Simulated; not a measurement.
# Structure of BN

BN, orthorhombic, space group Pnnm (No. 58); a = 4.007 Å, b = 7.117 Å and c = 2.387 Å. The picture shows the structure after relaxing cell and atoms with PBEsol.

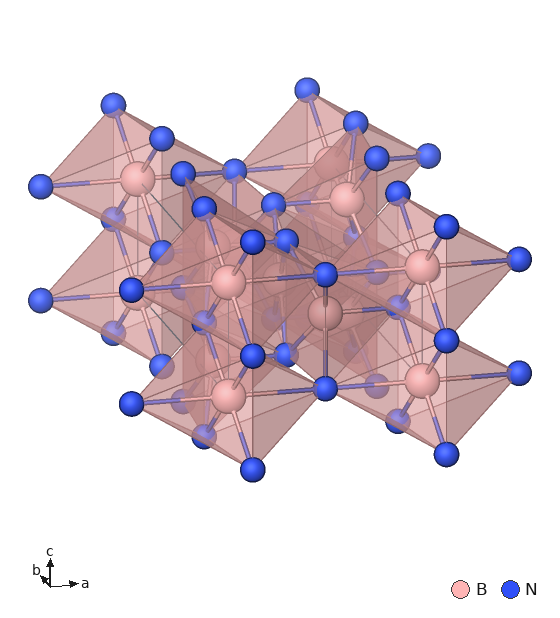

The B atoms sit inside the shaded polyhedra. The frame is the conventional cell. Atoms beyond the cell are drawn where they complete the neighbours of those inside.

Of the 6 B atoms in the cell, 4 have five N neighbours, one at 1.51 Å and four at 1.71–1.75 Å, at the corners of a distorted square pyramid. The other 2 have six N neighbours, four at 1.70 Å and two at 2.00 Å, at the corners of a distorted octahedron. The bonds link all atoms into one three-dimensional net.

The conventional cell holds 6 formula units in 68.1 Å³, which makes a density of 3.63 g/cm³. This arrangement was built for the calculation; it isn't taken from a measured crystal.

Cost of the run (cell relaxation, PBEsol, BN, 12 atoms, k-mesh 10×8×4, cutoff 420 eV): 53 s of wall time on 4 threads of Intel Xeon Platinum 8375C at 2.90GHz (Ice Lake), shared host.
